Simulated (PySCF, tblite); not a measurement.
# C₆H₇O₃ radical: geometry, infrared bands and EPR parameters

What infrared bands and EPR parameters should C₆H₇O₃ radical (`O=C[C@@H]1[CH]CCC(=O)O1`) show?

The runs use tblite 0.8.0 and PySCF 2.14.0, with density-fitted response routines of our own; the level of theory stands in each step. All values are computed, except where a source is named. Atoms are numbered from 0 throughout.

## Step 1: The starting structure

16 atoms, charge 0, multiplicity 2; geometry from: force field or distance geometry start.

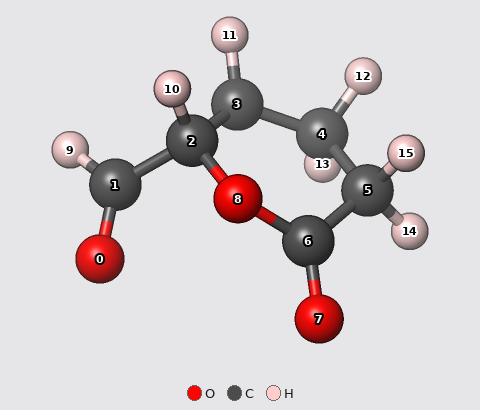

As it starts; oxygen red, carbon dark grey, hydrogen pink, atoms numbered; sticks join atoms by distance.

## Step 2: Geometry optimisation with GFN2-xTB

Job settings and geometry (Å):

```
{"job": {"kind": "relax", "xc": "GFN2-xTB", "basis": "xTB"}, "charge": 0, "multiplicity": 2}
O      2.518800    -1.579000     0.193000
C      2.242600    -0.403300     0.496500
C      1.223500     0.382900    -0.216800
C      0.234300     0.942200     0.720400
C     -1.173800     0.533000     0.660200
C     -1.638600    -0.278100    -0.500600
C     -0.541800    -1.096400    -1.073900
O     -0.695200    -2.308400    -1.405100
O      0.703400    -0.460000    -1.219700
H      2.773600     0.079400     1.344600
H      1.740400     1.218700    -0.707800
H      0.371700     2.027400     0.902800
H     -1.798600     1.479900     0.650900
H     -1.477800     0.010000     1.577200
H     -2.481400    -0.918200    -0.130600
H     -2.008700     0.378800    -1.302600
```

Command:

```
$ OMP_NUM_THREADS=1 python probes_run.py task.json out
```

This one command runs all jobs of the session in turn.

The program printed:

```text
step      E/eV     max force
  0    -775.05341    4.822
  1    -775.26318    6.000
  2    -775.59208    1.350
  3    -775.63759    0.741
  4    -775.71311    1.469
  5    -775.75385    1.284
  6    -775.79212    0.546
  7    -775.81752    0.488
  8    -775.83431    0.513
  9    -775.84759    0.337
 10    -775.85975    0.300
 11    -775.87266    0.337
 12    -775.88541    0.380
 13    -775.89755    0.326
 14    -775.90957    0.285
 15    -775.92243    0.349
 16    -775.93572    0.416
 17    -775.94848    0.338
 18    -775.96003    0.335
 19    -775.97062    0.364
 20    -775.97756    0.491
 21    -775.98938    0.349
 22    -776.00160    0.241
 23    -776.01423    0.397
 24    -776.02337    0.473
 25    -776.03341    0.386
 26    -776.04255    0.201
 27    -776.05287    0.264
 28    -776.06503    0.300
 29    -776.07701    0.318
 30    -776.08130    0.953
 31    -776.09675    0.301
 32    -776.11023    0.393
 33    -776.13044    0.945
 34    -776.14764    0.723
 35    -776.16245    0.877
 36    -776.18200    0.418
 37    -776.20044    0.479
 38    -776.22182    0.450
 39    -776.23562    0.432
 40    -776.24704    0.220
 41    -776.25499    0.331
 42    -776.27394    0.664
 43    -776.29354    0.780
 44    -776.31761    0.724
 45    -776.34637    0.794
 46    -776.35497    2.126
 47    -776.41068    1.429
 48    -776.44274    0.489
 49    -776.48208    0.775
 50    -776.50918    0.464
 51    -776.53247    0.305
 52    -776.54095    0.580
 53    -776.55514    0.285
 54    -776.56263    0.193
 55    -776.56727    0.113
 56    -776.56858    0.102
 57    -776.57047    0.096
 58    -776.57203    0.088
 59    -776.57318    0.076
 60    -776.57394    0.061
 61    -776.57467    0.071
 62    -776.57553    0.086
 63    -776.57680    0.117
 64    -776.57939    0.159
 65    -776.51821    0.884
 66    -776.58300    0.212
 67    -776.58673    0.222
 68    -776.56091    0.540
 69    -776.59560    0.402
 70    -776.59807    0.312
 71    -776.60868    0.557
 72    -776.61650    0.330
 73    -776.62386    0.275
 74    -776.63033    0.242
 75    -776.63266    0.181
 76    -776.63666    0.165
 77    -776.63918    0.094
 78    -776.64002    0.078
 79    -776.64059    0.058
 80    -776.64097    0.041
 81    -776.64130    0.044
 82    -776.64153    0.053
 83    -776.64172    0.037
 84    -776.64192    0.040
 85    -776.64214    0.044
 86    -776.64234    0.043
 87    -776.64250    0.040
 88    -776.64261    0.028
 89    -776.64270    0.020
 90    -776.64276    0.019
 91    -776.64280    0.021
 92    -776.64285    0.021
 93    -776.64291    0.017
 94    -776.64296    0.018
 95    -776.64302    0.018
 96    -776.64307    0.022
 97    -776.64312    0.022
 98    -776.64319    0.020
 99    -776.64325    0.025
100    -776.64331    0.024
101    -776.64340    0.030
102    -776.64355    0.042
103    -776.64375    0.050
104    -776.64396    0.037
105    -776.64410    0.026
106    -776.64418    0.028
107    -776.64425    0.021
108    -776.64430    0.014
109    -776.64433    0.012
110    -776.64435    0.013
111    -776.64435    0.006
```

Relaxation path: (not every step is listed)

| step | energy from step 0 (eV) | largest force (eV/Å) |
| --- | --- | --- |
| 0 | 0.0000 | 4.8221 |
| 1 | -0.2098 | 6.0001 |
| 2 | -0.5387 | 1.3496 |
| 3 | -0.5842 | 0.7408 |
| 4 | -0.6597 | 1.4692 |
| 5 | -0.7004 | 1.2842 |
| 6 | -0.7387 | 0.5455 |
| 7 | -0.7641 | 0.4876 |
| 8 | -0.7809 | 0.5134 |
| 17 | -0.8951 | 0.3381 |
| 26 | -0.9891 | 0.2009 |
| 35 | -1.1090 | 0.8771 |
| 44 | -1.2642 | 0.7242 |
| 53 | -1.5017 | 0.2846 |
| 62 | -1.5221 | 0.0858 |
| 71 | -1.5553 | 0.5565 |
| 80 | -1.5876 | 0.0414 |
| 89 | -1.5893 | 0.0202 |
| 98 | -1.5898 | 0.0195 |
| 106 | -1.5908 | 0.0281 |
| 107 | -1.5908 | 0.0207 |
| 108 | -1.5909 | 0.0145 |
| 109 | -1.5909 | 0.0120 |
| 110 | -1.5909 | 0.0128 |
| 111 | -1.5909 | 0.0061 |

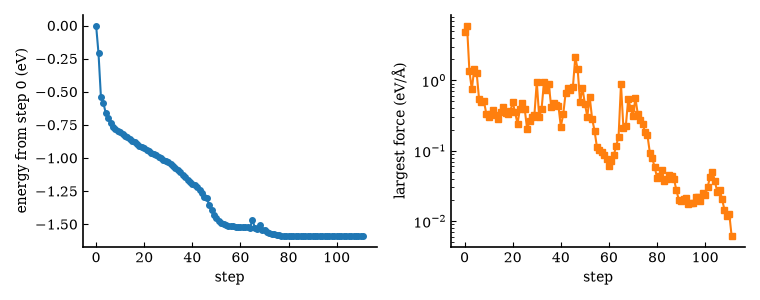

Energy and force, step by step.

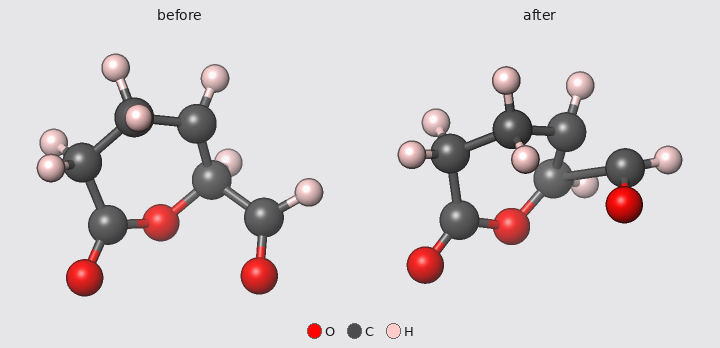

Before and after, at one scale.

Distances of close pairs at the start and the end, largest changes first:

| bond | before (Å) | after (Å) | change (Å) |
| --- | --- | --- | --- |
| C1–C3 | 2.428 | 1.533 | -0.895 |
| C1–C2 | 1.472 | 2.203 | +0.731 |
| C2–O8 | 1.410 | 1.337 | -0.072 |
| C6–O7 | 1.266 | 1.198 | -0.068 |
| C3–C4 | 1.468 | 1.527 | +0.060 |
| C4–H12 | 1.134 | 1.090 | -0.045 |
| O0–C1 | 1.245 | 1.203 | -0.042 |
| C6–O8 | 1.406 | 1.367 | -0.039 |

The end geometry stands in the next job.

## Step 3: Infrared spectrum with GFN2-xTB

Job settings and geometry (Å):

```
{"job": {"kind": "ir", "xc": "GFN2-xTB", "basis": "xTB"}, "charge": 0, "multiplicity": 2}
O      1.607069    -1.011990     1.676057
C      1.674665     0.097870     1.216019
C      1.021330     0.433243    -0.860949
C      0.523084     0.795770     0.484074
C     -0.835256     0.168365     0.789570
C     -1.560077    -0.188092    -0.508740
C     -0.696562    -1.089466    -1.354618
O     -1.038318    -2.107696    -1.885083
O      0.580843    -0.636945    -1.531046
H      2.605795     0.685554     1.217373
H      1.927984     0.851250    -1.265512
H      0.562284     1.873431     0.652674
H     -1.444064     0.850967     1.382184
H     -0.675049    -0.741977     1.373464
H     -2.504447    -0.692705    -0.311347
H     -1.756880     0.721364    -1.085531
```

The program printed:

```text
mode    cm-1     km/mol
  1      45.6      2.40
  2     130.7      4.07
  3     147.5      2.04
  4     262.3     10.48
  5     281.1     15.38
  6     301.7     27.61
  7     402.2      1.25
  8     436.6      0.87
  9     507.7      9.16
 10     530.9     35.40
 11     606.1      2.43
 12     657.2     26.05
 13     723.3     22.71
 14     801.6     10.15
 15     847.3      6.63
 16     881.9     34.08
 17     932.9     23.19
 18     942.0     50.23
 19    1006.5     20.80
 20    1030.2     16.65
 21    1093.0    200.54
 22    1111.4      3.25
 23    1125.3     43.74
 24    1170.9      5.17
 25    1202.0     26.21
 26    1213.8     71.00
 27    1279.3     13.40
 28    1295.2      7.01
 29    1328.9     13.31
 30    1335.8     40.46
 31    1353.6     32.09
 32    1442.5     10.32
 33    1471.1      9.25
 34    1721.8    547.13
 35    1781.7    589.32
 36    2814.7    112.50
 37    2950.3     12.26
 38    2952.0     12.27
 39    2981.4      8.14
 40    3005.8     24.96
 41    3030.8      9.32
 42    3105.3      4.79
```

The strongest bands and the atoms that carry them (share of the mass-weighted mode):

```
cm⁻¹  km/mol                       atoms
 942    50.2            C3 37 %, O8 13 %
1093   200.5  C6 32 %, H11 20 %, C5 14 %
1125    43.7           H11 41 %, C3 11 %
1214    71.0  H10 47 %, O8 27 %, C2 11 %
1336    40.5   C2 30 %, C3 23 %, H9 22 %
1722   547.1            C1 53 %, O0 37 %
1782   589.3            C6 57 %, O7 33 %
2815   112.5                     H9 94 %
```

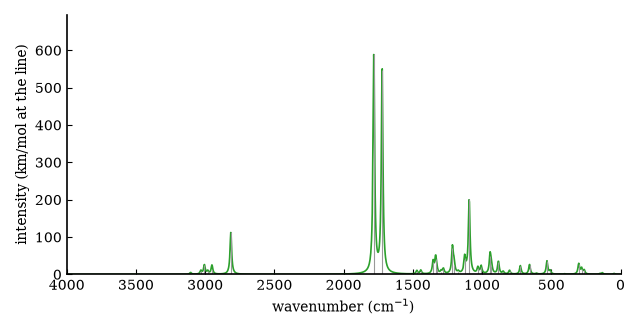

The infrared spectrum from these modes, unscaled. Lines are broadened to a width of 14 cm⁻¹ (Lorentzian).

The optimised geometry no longer has the bonds of the starting formula, so what follows describes that rearranged structure.

## Step 4: g tensor and hyperfine couplings: B3LYP/pcH-1

The job, as its differences from that of step 3:

```diff
@@ -1,2 +1,2 @@
-{"job": {"kind": "ir", "xc": "GFN2-xTB", "basis": "xTB"}, "charge": 0, "multiplicity": 2}
+{"job": {"kind": "epr", "basis": "pcH-1"}, "charge": 0, "multiplicity": 2}
 O      1.607069    -1.011990     1.676057
```

Level: UKS B3LYP, pcH-1 on C H O, non-relativistic, mean-field spin-orbit, GIAO.

The program printed:

```text
UKS, coarse grid
  cycle   1  E = -458.16952311  |g| = 9.02e-01
  cycle   2  E = -456.08493200  |g| = 2.31e+00
  cycle   3  E = -458.39061151  |g| = 4.42e-01
  cycle   4  E = -458.47484108  |g| = 1.49e-01
  cycle   5  E = -458.48259712  |g| = 4.75e-02
  cycle   6  E = -458.48357107  |g| = 2.44e-02
  cycle   7  E = -458.48382570  |g| = 1.22e-02
  cycle   8  E = -458.48389810  |g| = 5.77e-03
  cycle   9  E = -458.48391731  |g| = 1.87e-03
  cycle  10  E = -458.48391895  |g| = 7.31e-04
UKS, final grid
  cycle   1  E = -458.48401652  |g| = 1.18e-03
  cycle   2  E = -458.48401522  |g| = 2.31e-03
  cycle   3  E = -458.48401706  |g| = 2.99e-04
  cycle   4  E = -458.48401710  |g| = 8.51e-05
  cycle   5  E = -458.48401712  |g| = 6.74e-05
  cycle   6  E = -458.48401712  |g| = 1.85e-05
E = -458.48401712 Eh   <S^2> = 0.7576 (exact 0.7500)
g shifts (ppm)      1          2          3
  rmc          -210       -210       -210
  gc             27          2         32
  oz_so         836       1338       3447
  total         653       1130       3269
hyperfine (MHz)  atom isotope    a_iso     a_fc   dipolar eigenvalues
    0   17O      -8.71      -8.71    -43.77     19.29     24.48
    1   13C      63.84      63.84    -11.32     -4.11     15.44
    2   13C      90.80      90.80    -70.44    -68.41    138.85
    3   13C     -24.20     -24.20     -2.89     -0.36      3.25
    4   13C       6.45       6.45     -1.34     -1.26      2.59
    5   13C      -2.05      -2.05     -1.08     -0.30      1.37
    6   13C       3.79       3.79     -3.14     -1.38      4.52
    7   17O      -3.80      -3.80    -17.67      8.48      9.19
    8   17O     -11.83     -11.83    -38.81     18.08     20.73
    9    1H      -3.06      -3.06     -4.08     -2.06      6.14
   10    1H     -57.43     -57.43    -32.66     -0.16     32.82
   11    1H      70.05      70.05     -4.15     -3.75      7.90
   12    1H       3.48       3.48     -1.65     -1.40      3.05
   13    1H       0.07       0.07     -2.49     -0.95      3.44
   14    1H      -0.61      -0.61     -1.37     -0.98      2.35
   15    1H      -2.89      -2.89     -3.16     -2.62      5.78
```

Wall time 98 s (1 thread of Arm Neoverse V1, shared host); peak memory 1.1 GiB.

Principal g values 2.00297, 2.00345, 2.00559; g(iso) = 2.00400, against 2.00232 for a free electron.

Hyperfine couplings, nucleus by nucleus at this fixed geometry (no averaging over rotations):

```csv
nuclei,isotope,a(iso) (MHz),"a(iso) (G, at g = 2.0023)",largest dipolar term (MHz)
C2,13C,90.8,32.4,138.8
H11,1H,70.1,25.0,7.9
C1,13C,63.8,22.8,15.4
H10,1H,-57.4,-20.5,32.8
C3,13C,-24.2,-8.6,3.2
O8,17O,-11.8,-4.2,-38.8
O0,17O,-8.7,-3.1,-43.8
C4,13C,6.4,2.3,2.6
O7,17O,-3.8,-1.4,-17.7
C6,13C,3.8,1.4,4.5
H12,1H,3.5,1.2,3.1
H9,1H,-3.1,-1.1,6.1
H15,1H,-2.9,-1.0,5.8
C5,13C,-2.0,-0.7,1.4
```

Mulliken spin populations:

O0 0.12; C1 0.04; C2 0.80; C3 -0.06; C4 0.01; C5 0.00; C6 0.00; O7 0.05; O8 0.05; H9 0.00; H10 -0.04; H11 0.03; H12 0.00; H13 0.00; H14 0.00; H15 0.00

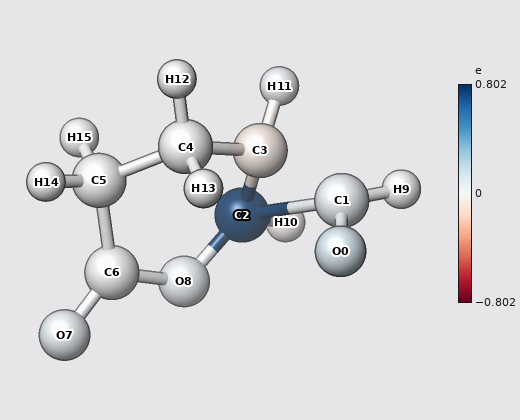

Mulliken spin populations, as colours on the atoms.

The fields below are evaluated on a grid from the run's orbitals.

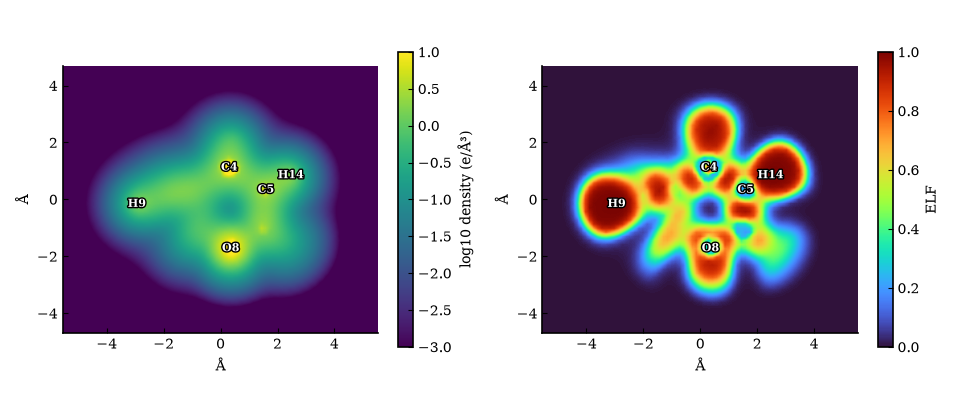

Density (left) and ELF (right) in a plane through or near 5 of the atoms.

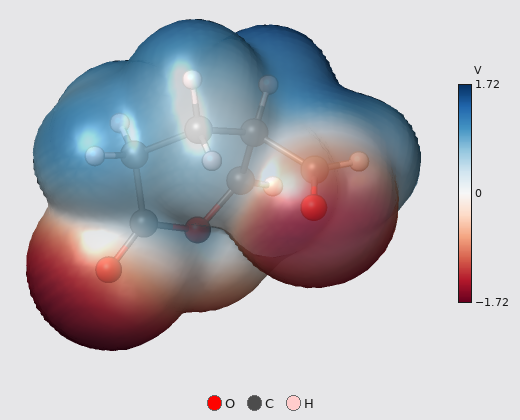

Electrostatic potential on the surface of density 0.002 e/bohr³; red is low, blue high. It runs from -1.72 V near O7 to 1.57 V near H10.

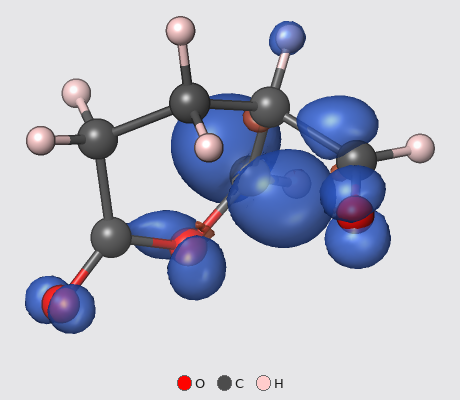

Spin density at ±0.04 e/Å³ (alpha excess blue, beta excess red).

## Step 5: Outcome

```
                                                                  quantity                  value
                                 strongest single infrared mode (GFN2-xTB)  1782 cm⁻¹, 589 km/mol
                                              zero-point energy (GFN2-xTB)          74.7 kcal/mol
                                                            g(iso) (B3LYP)                2.00400
                                                                      ⟨S²⟩     0.758 (exact 0.75)
                                                            largest a(iso)    13C on C2, 90.8 MHz
potential on the surface of density 0.002 e/bohr³, 1st and 99th percentile     -1.72 V and 1.57 V
```

What this shows: Relaxing lowered the energy by 1.591 eV in 111 steps; the close pair that moved most is C1–C3, from 2.428 to 1.533 Å. The frame itself reshapes: C1···C3 goes from 2.43 to 1.53 Å, C1···C2 goes from 1.47 to 2.20 Å. All 42 modes are real, so the xTB geometry is a minimum. The strongest single mode, at 1782 cm⁻¹, moves mainly C6 and O7. Unscaled tight-binding wavenumbers are off by several per cent, some by more. Its intensities can rank the bands wrongly. The structure rearranged or came apart on optimisation; the results belong to the end geometry, not to the formula as drawn. C2 carries the largest spin population, 0.80 e. The isotropic g lies 1.7 ppt above the free-electron value. These values are for one conformer; the search (at its own cheap level) found 2 more, at 0.70, 0.70 kcal/mol, and measured spectra average over such forms.
